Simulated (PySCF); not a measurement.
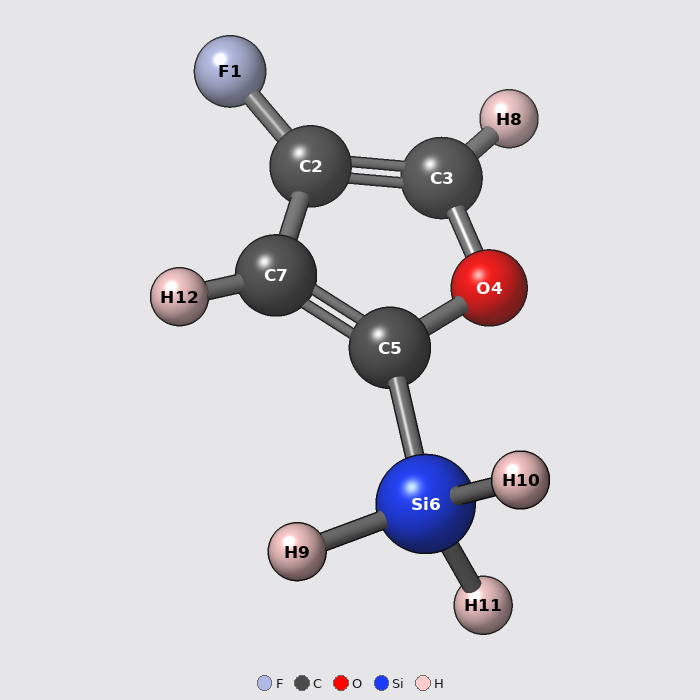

The computed structure is the end point of a PBE0-D3(BJ)/def2-SVP optimisation. No frequency run is at hand to confirm it as a minimum. Method: delta-SCF UKS SCAN, pcX-2 on the ionised atom, pcseg-1 elsewhere, spin-free X2C (PySCF 2.14.0).

Give the core-electron binding energies (to vacuum; p and d levels without spin–orbit splitting) of F1 1s, C2 1s, C3 1s, O4 1s, C5 1s, Si6 1s, Si6 2p, C7 1s.

| atom | level | binding energy (eV) |
| --- | --- | --- |
| F1 | 1s | 693.5 |
| C2 | 1s | 292.9 |
| C3 | 1s | 291.8 |
| O4 | 1s | 540.2 |
| C5 | 1s | 291.5 |
| Si6 | 1s | 1846.8 |
| Si6 | 2p | 107.3 |
| C7 | 1s | 290.7 |

Cost: the PySCF run behind this (12 atoms in its input) took 52 s (wall time) on one thread of Arm Neoverse V1, with a peak memory of 0.7 GiB. The host was shared, so the time is rough.
